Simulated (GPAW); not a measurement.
# SnCl2 (1T monolayer): G0W0 with GPAW, start to end, part 2 of 2

Wanted: ground state, empty states, screening and self-energy for SnCl2 (1T monolayer).

GPAW 26.7.0; LDA and many-body steps on it, plane waves. Known limits of the many-body steps: not at the basis limit; no spin-orbit coupling.

So far. Step 3 (Ground state): The gap is indirect, with the least direct gap 0.80 eV higher. Step 4 (Empty states on the mesh, 6×6×1 mesh, 338 bands): On this mesh the gap is 2.116 eV.

## (5) Screening and self-energy, 6×6×1 mesh, 152 bands, screening to 48 eV

G0W0 replaces the xc potential by the self-energy, built once from these orbitals. Only a window of levels is corrected, while the sums run over the empty bands that the input names.

This step: G0W0 on LDA, plane waves, PAW.

run.py reads:

```python
import json
import numpy as np
from gpaw.mpi import world
from gpaw.response.g0w0 import G0W0

gw = G0W0('full.gpw',
    filename='gw',
    kpts=[0, 4],
    bands=(12, 16),
    ecut=48,
    nbands=152,
    truncation='2D',
    integrate_gamma='sphere',
    q0_correction=True,
    frequencies={'type': 'nonlinear', 'domega0': 0.15, 'omega2': 15.0},
    eta=0.1,
    nblocksmax=True)
gw.calculate()
res = {mode: {k: v for k, v in r.items() if k != 'sigma_eskwn'}
       for mode, r in gw.all_results.items()}

if world.rank == 0:
    with open('result.json', 'w') as f:
        json.dump(res, f, default=lambda x: x.tolist())
```

Started as:

```
mpirun -n 4 gpaw python run.py
```

Numbers of over 12 decimals in the logs are rounded to 6 here.

The program printed:

```text
Using integrator: PointIntegrator
NonLinearFrequencyDescriptor(from 0.000 to 67.346 eV, 158 points)
Nonperiodic BCs:  [False False  True]
Using integrator: PointIntegrator
NonLinearFrequencyDescriptor(from 0.000 to 67.346 eV, 158 points)
Nonperiodic BCs:  [False False  True]
Applying analytical 2D correction to W:
    Evaluating Gamma point contribution to W on a 21x21x1 grid
  ___  _ _ _
 |   || | | |
 | | || | | |
 |__ ||_____|
 |___|

BZ k-points: Symmetries present (total): 12

  [... matrices ...]
36 k-points: 6 x 6 x 1 Monkhorst-Pack grid + [1/12,1/12,0.000000]
7 k-points in the irreducible part of the Brillouin zone
       k-points in crystal coordinates                weights
   0:     0.00000000    0.00000000    0.00000000          1/36
   1:     0.16666667    0.00000000    0.00000000          6/36
   2:     0.33333333   -0.16666667    0.00000000          6/36
   3:     0.33333333    0.00000000    0.00000000          6/36
   4:     0.33333333    0.33333333    0.00000000          2/36
   5:     0.50000000    0.33333333    0.00000000         12/36
   6:     0.50000000    0.50000000    0.00000000          3/36

Distributing spins, k-points and bands (1 x 2 x 4) over 1 process
Number of blocks: 4

Quasi particle states:
k-points (IBZ indices): [0, 4]
Band range: (12, 16)
  [... matrices ...]
Computational parameters:
Plane wave cut-off: 48 eV
Number of bands: 152
Coulomb cutoff: 2D
Broadening: 0.1 eV

fxc modes: GW
Kernel: RPA
Using full-frequency real axis integration
Summing all q:

Calculating screened Coulomb potential
2D Coulomb truncation
NonLinearFrequencyDescriptor(from 0.000 to 67.346 eV, 158 points)
Removing empty qpoint cache files...

Calculating chi0 body with:
    Ground state adapter containing:
    Number of spins: 1
    Number of kpoints: 36
    Number of irreducible kpoints: 7
    Number of completely occupied states: 14
    Number of partially occupied states: 14
    Occupied states memory: 6.594543 M / cpu

    Linear response parametrization:
    q_c: [1.3877787807814457e-17, 1.3877787807814457e-17, 0.0]
    Number of frequency points: 158
    Planewave cutoff: 48.0
    Number of bands: 152
    Number of planewaves: 141
    Broadening (eta): 0.1
    comm.size: 4
    kncomm.size: 1
    blockcomm.size: 4

    Memory estimate of potentially large arrays:
        chi0_wGG: 11.982719 M / cpu
Integrating chi0 body.

Symmetries of q_c:
    Direct symmetries (Uq -> q): 12
    Indirect symmetries (TUq -> q): 0
In total 12 allowed symmetries.

  [... matrices ...]
7 groups of equivalent kpoints. 80.555556% reduction.

Integral kind: spectral function
Integrating chi0 head and wings.

Symmetries of q_c:
    Direct symmetries (Uq -> q): 12
    Indirect symmetries (TUq -> q): 0
In total 12 allowed symmetries.

  [... matrices ...]
7 groups of equivalent kpoints. 80.555556% reduction.

Integral kind: spectral function wings

Calculating chi0 body with:
    Ground state adapter containing:
    Number of spins: 1
    Number of kpoints: 36
    Number of irreducible kpoints: 7
    Number of completely occupied states: 14
    Number of partially occupied states: 14
[... the further q-points ...]

Results:
f:      Occupation numbers
eps:     KS-eigenvalues [eV]
vxc:     KS vxc [eV]
exx:     Exact exchange [eV]
sigma:   Self-energies [eV]
dsigma:  Self-energy derivatives
Z:       Renormalization factors
qp:      QP-energies [eV]

k-point 0 (0): (0.000, 0.000, 0.000)                GW
band       f     eps     vxc     exx   sigma  dsigma       Z      qp
                                                                   GW
  12   1.000  -5.080 -16.125 -20.311   2.935  -0.374   0.728  -5.990
  13   1.000  -3.755 -16.094 -18.443   1.567  -0.293   0.774  -4.360
  14   0.000  -0.843 -11.242  -6.907  -2.604  -0.232   0.812   0.562
  15   0.000   1.061 -13.160  -8.257  -2.759  -0.259   0.794   2.763

k-point 1 (4): (0.333, 0.333, 0.000)                GW
band       f     eps     vxc     exx   sigma  dsigma       Z      qp
                                                                   GW
  12   1.000  -5.119 -16.380 -20.504   2.876  -0.370   0.730  -6.031
  13   1.000  -2.959 -17.318 -19.411   1.507  -0.290   0.775  -3.413
  14   0.000   1.330 -14.085  -9.306  -2.668  -0.266   0.790   2.997
  15   0.000   1.330 -14.085  -9.306  -2.668  -0.266   0.790   2.997
```

Wall time 78 s (4 MPI ranks of Arm Neoverse V1, shared host); peak memory 1.7 GiB; 5.2 min of CPU time.

Numbers from this step:

- G0W0 gap on the points computed: 3.975 eV
- least direct G0W0 gap on the computed points: 4.922 eV
- Z at the valence top: 0.7749
- Z at the conduction bottom: 0.8117
- starting gap on the mesh: 2.116 eV
- k of the valence top: 0.3333, 0.3333, 0
- k of the conduction bottom: 0, 0, 0

The gap on the mesh goes from 2.12 eV to 3.98 eV, a correction of +1.86 eV.

Limits: finite bands, cutoff and mesh; no spin-orbit coupling. v1 is the top filled band, c1 the lowest empty one. The levels before and after the correction (eV, zero at the valence-band top of each column):

|  | conduction bottom | valence top |
| --- | --- | --- |
| Kohn-Sham | 2.12 | 0.00 |
| G0W0 | 3.98 | 0.00 |

```
                           level  energy (eV)
Kohn-Sham                   Γ v2       -2.121
Kohn-Sham                   Γ v1       -0.796
Kohn-Sham                   Γ c1        2.116
Kohn-Sham                   Γ c2        4.020
Kohn-Sham     (0.333 0.333 0) v2       -2.160
Kohn-Sham     (0.333 0.333 0) v1        0.000
Kohn-Sham  (0.333 0.333 0) c1-c2        4.289
     G0W0                   Γ v2       -2.577
     G0W0                   Γ v1       -0.947
     G0W0                   Γ c1        3.975
     G0W0                   Γ c2        6.176
     G0W0     (0.333 0.333 0) v2       -2.618
     G0W0     (0.333 0.333 0) v1        0.000
     G0W0  (0.333 0.333 0) c1-c2        6.410
```

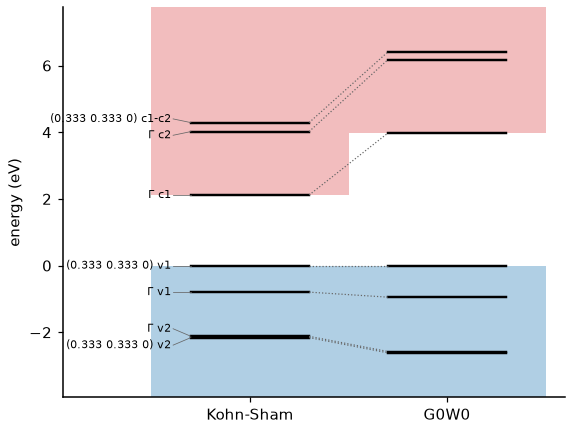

Levels before and after the correction. Shaded: valence and conduction bands.

## (6) Where the time went

Times are wall times on 4 MPI ranks of Arm Neoverse V1, shared host, good to a factor of about two.

```csv
step,time,share,memory (GiB)
relaxation,73 s,24 %,1.1
ground state,8.2 s,3 %,0.74
empty states on the mesh,2.5 min,49 %,6.3
screening and self-energy,78 s,25 %,1.7
```

## (7) Summary of results

```yaml
lda_gap: 2.12 eV, indirect
g0w0_gap_on_the_mesh: 3.98 eV
gw_settings: 6×6×1 mesh, 152 bands, screening to 48 eV, full frequency, Hilbert transform
known_limits: not at the basis limit; no spin-orbit coupling
```

In words: G0W0 moves the gap on the mesh from 2.12 eV to 3.98 eV (+1.86 eV), with Z of 0.77 and 0.81 at the edges. Only 2 of the mesh's irreducible points were corrected, so a valley elsewhere could overtake. The dearest step here is «empty states on the mesh». Bands and cutoff are finite, so the gap is not at the basis limit. The miss can reach some tenths of an eV and take either sign; the mesh is an error of its own. These stock PAW sets were not made for GW. In the G0W0 run levels were corrected at 2 k points alone, so a gap called «on the mesh» is the least over those, and an edge elsewhere would be missed. The many-body steps are scalar-relativistic: spin-orbit coupling is not in them.

[Paths, hosts, dates, memory and timing lines, banners, echoed tables and standing remarks are left out of the program output.]

[Logs are printed without paths, hosts, clocks, repeated set-up lines and the standing remarks that a program may print on its own settings, such as how far it seeks lower states.]

[Runs of the session that timed out or met a known fault of the program may be left out.]

[Hosts, paths, dates, database ids (printed as entryN), source tags and the programs' standing remarks are cut or masked in the printed files.]
